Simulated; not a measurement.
# Vibrational modes of CdH₂

CdH₂, trigonal, space group P3̄m1 (No. 164). Drawn are two of the zone-centre modes. The arrows give direction and relative size of each atom's displacement. Modes computed with PBEsol by linear response, at the computed lattice constants.

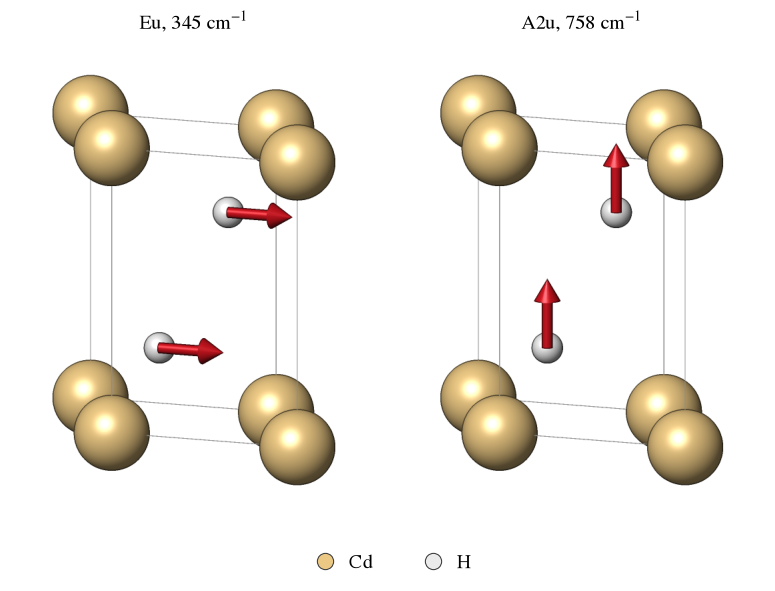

- The Eu mode at 345 cm⁻¹ is twofold, so the motion can also point elsewhere; in it only H atoms move. It absorbs infrared light.
- The A2u mode at 758 cm⁻¹: only H atoms move. It absorbs infrared light.
- The electric field that a polar vibration sets up near the zone centre splits off a longitudinal mode at a higher frequency, which isn't drawn here.

Away from the zone centre this structure has imaginary frequencies with PBEsol, so it isn't stable at this level.

The structure was drawn up for calculations; no measured crystal of this kind stands behind it.

Measured cost: 2.6 min on 4 threads of Intel Xeon 6975P-C (Granite Rapids), shared host (DFPT phonons and Raman tensors, PBEsol, CdH2, 3 atoms, k-mesh 9×9×6, cutoff 420 eV).
